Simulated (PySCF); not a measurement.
## CH3AlBF: a changed input and its effect

System: CH3AlBF.
Method of run 1: RKS PBE-D4/def2-TZVPP, density fitting (PySCF 2.14.0).

The geometry comes from this level: PBE0-D4/def2-TZVP. Text and figures count atoms from 1; the logs count them from 0 in places.

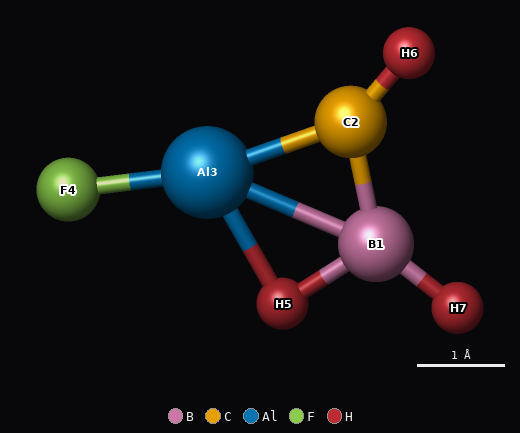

**Figure 1.** The input geometry (ball-and-stick view, seen at a tilt; atoms are numbered from 1 in the order of the input). Sticks mark near contacts. Bond lengths as drawn: Al–B 2.11 Å, Al–C 1.79 Å, Al–F 1.64 Å, Al–H 1.76 Å, B–C 1.47 Å, B–H 1.19 to 1.32 Å and C–H 1.08 Å.

The input, run 1:
```python
import json, numpy as np
from pyscf import gto, scf, dft, mp, cc
EV, BOHR = 27.211386245988, 0.529177210903
mol = gto.M(atom="""
B -0.706260 1.328923 0.020242
C 0.441793 0.652898 0.631600
Al -0.116133 -0.635553 -0.481334
F -0.352937 -1.993594 -1.364297
H -1.323398 0.579801 -0.869431
H 1.127371 1.012099 1.381350
H -1.268669 2.378283 0.082556
""", basis="def2-tzvpp", charge=0, spin=0, max_memory=4335, verbose=0)
def mean_field(mol, dm=None):
    mf = dft.RKS(mol, xc="pbe").density_fit()
    mf.conv_tol = 1e-9; mf.grids.level = 4
    mf.kernel(dm0=dm)
    if not mf.converged: mf = mf.newton().run(mf.mo_coeff, mf.mo_occ)
    assert mf.converged
    return mf
def d4(mol):
    from pyscf.dispersion.dftd4 import DFTD4Dispersion
    real = gto.M(atom=[(mol.atom_pure_symbol(i), mol.atom_coord(i)) for i in range(7)], unit='B', charge=mol.charge, spin=None, basis='def2-svp', verbose=0)
    r = DFTD4Dispersion(real, xc="pbe", atm=True).get_dispersion(grad=True); return r["energy"], r["gradient"]
def energy_and_gradient(mol, dm=None):
    mf = mean_field(mol, dm); e, g = d4(mol)
    return mf, (mf.e_tot + e) * EV, (mf.nuc_grad_method().kernel()[:7] + g) * EV / BOHR
out = {}
mf = mean_field(mol); e = d4(mol)[0]
out.update(energy=(mf.e_tot + e) * EV, converged=True, dispersion=e * EV)
out['s2'] = mf.spin_square()[0]; out['nelec'] = mol.nelec
print(f"Total energy {out['energy']:.6f} eV, <S^2> {out['s2']:.4f}")
json.dump(out, open("out.json", "w"), default=float)
```

Command:
```bash
OMP_NUM_THREADS=2 python run.py
```

Hardware: 2 threads of Arm Neoverse V1, 23 GiB of memory available, shared host.

Output (run 1):
```
Total energy -11069.871284 eV, <S^2> 0.0000
```

The input of run 2 differs as follows (lines with − go, lines with + come):
```diff
-    mf = dft.RKS(mol, xc="pbe").density_fit()
+    mf = dft.RKS(mol, xc="pbe0").density_fit()
-    r = DFTD4Dispersion(real, xc="pbe", atm=True).get_dispersion(grad=True); return r["energy"], r["gradient"]
+    r = DFTD4Dispersion(real, xc="pbe0", atm=True).get_dispersion(grad=True); return r["energy"], r["gradient"]
```

Predict how the results change.

The total energies belong to different models, so their difference says nothing on which is more stable or more accurate. The functional changes from PBE to PBE0.

Output (run 2):
```
Total energy -11070.743058 eV, <S^2> 0.0000
```

The two runs side by side:

| quantity | run 1 | run 2 |
| --- | --- | --- |
| outcome | converged | converged |
| total energy (hartree) | −406.810266 | −406.842303 |
| basis functions | 177 | 177 |
| wall time (shared host) | 18 s | 15 s |
